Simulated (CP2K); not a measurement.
**CH7AlAsN (SMILES CN[AsH][AlH2]): GFN1-xTB**

What is the vertical ionisation energy of CH7AlAsN at GFN1-xTB? 

The results are computed with CP2K 2026.2.

4 further runs of the same task are left out: 1 that didn't finish, 3 set aside as unsound or not needed.

## Step 1: The molecule

CH7AlAsN: 11 atoms, total charge 0, spin state singlet. SMILES: `CN[AsH][AlH2]`. Geometry: a rough force-field guess. This is one conformer, not always the lowest.

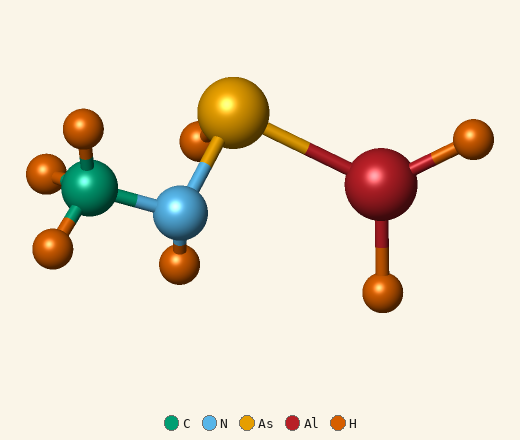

Viewed from a chosen angle; carbon teal, nitrogen blue, arsenic amber, aluminium red, hydrogen orange.

## Step 2: The energy at GFN1-xTB

The input, job.inp:

```
&GLOBAL
  PROJECT_NAME job
  RUN_TYPE ENERGY
  PRINT_LEVEL MEDIUM
&END GLOBAL

&FORCE_EVAL
  METHOD QS
  &DFT
    &QS
      METHOD XTB
      EPS_DEFAULT 1.0E-10
      &XTB
        GFN_TYPE 1
        CHECK_ATOMIC_CHARGES F
      &END XTB
    &END QS
    # cluster boundary conditions
    &POISSON
      PERIODIC NONE
      POISSON_SOLVER ANALYTIC
    &END POISSON
    &SCF
      SCF_GUESS ATOMIC
      EPS_SCF 1.0E-07
      MAX_SCF 40
      &OT
        MINIMIZER DIIS
        PRECONDITIONER FULL_ALL
      &END OT
      &OUTER_SCF
        EPS_SCF 1.0E-07
        MAX_SCF 8
      &END OUTER_SCF
    &END SCF
    # extra output
    &PRINT
      &MOMENTS
        PERIODIC F
        REFERENCE COM
        MAX_MOMENT 1
      &END MOMENTS
      &MO_CUBES
        NLUMO 1
        NHOMO -1
        WRITE_CUBE F
      &END MO_CUBES
      &HIRSHFELD OFF
      &END HIRSHFELD
    &END PRINT
  &END DFT
  # atoms, cell and kinds
  &SUBSYS
    # vacuum box
    &CELL
      ABC 15.3 17.8 14.7
      PERIODIC NONE
    &END CELL
    &COORD
      SCALED T
      C    0.45739542   0.63111236   0.53822789
      N    0.45968954   0.55258989   0.55172449
      As   0.56616667   0.51837079   0.50179932
      Al   0.54165686   0.38800562   0.54166327
      H    0.39123203   0.65423034   0.56345918
      H    0.45781373   0.64811798   0.46358844
      H    0.50979412   0.66262360   0.57443878
      H    0.41220588   0.52853933   0.51392857
      H    0.53037582   0.51020787   0.40747279
      H    0.44281373   0.35297753   0.52222109
      H    0.60876797   0.33737640   0.59252721
    &END COORD
  &END SUBSYS
&END FORCE_EVAL
```

Command:

```console
$ OMP_NUM_THREADS=1 cp2k.psmp -i job.inp > job.out 2>&1
```

Standard output:

```text
CP2K| version string:                                       CP2K version 2026.2
[...]
 GLOBAL| Method name                                                        CP2K
[...]
 GLOBAL| Run type                                                         ENERGY
[...]
                             - Atoms:                                         11
[...]
                             - Spherical basis functions:                     40
[...]
 Number of electrons:                                                         24
[...]
     1 OT DIIS     0.15E+00    0.0     0.26535171       -12.4110359996 -1.24E+01
[...]
    13 OT DIIS     0.15E+00    0.0     0.00000007       -12.7061348890 -5.66E-12
  *** SCF run converged in    13 steps ***
[...]
 TB_DIPOLE| Moment [Debye]          0.76253534       0.98977310      -1.25773059
 TB_DIPOLE| Derivative [a.u.]       0.00000000       0.00000000       0.00000000
[...]
 ENERGY| Total FORCE_EVAL ( QS ) energy [hartree]            -12.706134889039051
[...]
```

Run time: 1.2 s. Hardware: 1 thread of Arm Neoverse N1, shared host; peak memory 0.15 GiB.

## Step 3: The doublet cation, same level

The input, job.inp:

```
&GLOBAL
   PROJECT job
   RUN_TYPE ENERGY
   PRINT_LEVEL MEDIUM
&END GLOBAL

&FORCE_EVAL
   METHOD QUICKSTEP
   &DFT
      CHARGE 1
      MULTIPLICITY 2
      SPIN_POLARIZED T
      ! Quickstep
      &QS
         METHOD XTB
         EPS_DEFAULT 1.0E-10
         &XTB
            GFN_TYPE 1
            CHECK_ATOMIC_CHARGES F
         &END XTB
      &END QS
      ! isolated system
      &POISSON
         PERIODIC NONE
         POISSON_SOLVER ANALYTIC
      &END POISSON
      ! SCF settings
      &SCF
         SCF_GUESS ATOMIC
         EPS_SCF 1.0E-07
         MAX_SCF 40
         &OT
            MINIMIZER DIIS
            PRECONDITIONER FULL_SINGLE_INVERSE
         &END OT
         &OUTER_SCF
            EPS_SCF 1.0E-07
            MAX_SCF 10
         &END OUTER_SCF
      &END SCF
      &PRINT
         &MOMENTS
            PERIODIC F
            REFERENCE COM
            MAX_MOMENT 1
         &END MOMENTS
         &MO_CUBES
            NLUMO 3
            NHOMO -1
            WRITE_CUBE F
         &END MO_CUBES
         &HIRSHFELD OFF
         &END HIRSHFELD
      &END PRINT
   &END DFT
   ! structure
   &SUBSYS
      ! vacuum box
      &CELL
         ABC 15.3 17.8 14.7
         PERIODIC NONE
      &END CELL
      &COORD
         SCALED T
         C    0.45739542   0.63111236   0.53822789
         N    0.45968954   0.55258989   0.55172449
         As   0.56616667   0.51837079   0.50179932
         Al   0.54165686   0.38800562   0.54166327
         H    0.39123203   0.65423034   0.56345918
         H    0.45781373   0.64811798   0.46358844
         H    0.50979412   0.66262360   0.57443878
         H    0.41220588   0.52853933   0.51392857
         H    0.53037582   0.51020787   0.40747279
         H    0.44281373   0.35297753   0.52222109
         H    0.60876797   0.33737640   0.59252721
      &END COORD
   &END SUBSYS
&END FORCE_EVAL
```

Command:

```console
$ OMP_NUM_THREADS=1 cp2k.psmp job.inp > job.out
```

Standard output:

```text
CP2K| version string:                                       CP2K version 2026.2
[...]
 GLOBAL| Method name                                                        CP2K
[...]
 GLOBAL| Run type                                                         ENERGY
[...]
                             - Atoms:                                         11
[...]
                             - Spherical basis functions:                     40
[...]
 Number of electrons:                                                         12
[...]
     1 OT DIIS     0.80E-01    0.1     0.15449637       -11.5643973670 -1.16E+01
[...]
    11 OT DIIS     0.80E-01    0.0     0.00000007       -12.2120022619 -6.00E-12
  *** SCF run converged in    11 steps ***
[...]
 TB_DIPOLE| Moment [Debye]         -1.39878653      -1.82335788      -0.63940778
 TB_DIPOLE| Derivative [a.u.]       0.00000000       0.00000000       0.00000000
[...]
 ENERGY| Total FORCE_EVAL ( QS ) energy [hartree]            -12.212002261918583
[...]
```

Run time: 1.8 s. Hardware: 1 thread of Arm Neoverse N1, shared host; peak memory 0.15 GiB.

## Step 4: Summary of results

Level: GFN1-xTB.

| quantity | value |
| --- | --- |
| singlet CH7AlAsN: total energy | -12.70613 Eh |
| singlet CH7AlAsN: dipole moment (from atomic charges alone) | 1.77 D |
| singlet CH7AlAsN: HOMO energy | -10.44 eV |
| singlet CH7AlAsN: dispersion energy | -9.56 kJ/mol |
| doublet cation: total energy | -12.21200 Eh |
| doublet cation: HOMO energy (highest over α and β) | -16.45 eV |
| doublet cation: dispersion energy | -9.56 kJ/mol |
| vertical ionisation energy (to the doublet cation) | 13.446 eV |

In words: Removing an electron at fixed nuclei costs 13.45 eV (1297 kJ/mol). No empirical shift is applied, and without it xTB methods put this difference several eV too high. The dipole (singlet CH7AlAsN) comes from point charges on the atoms alone, without atomic dipoles, so it is partial.
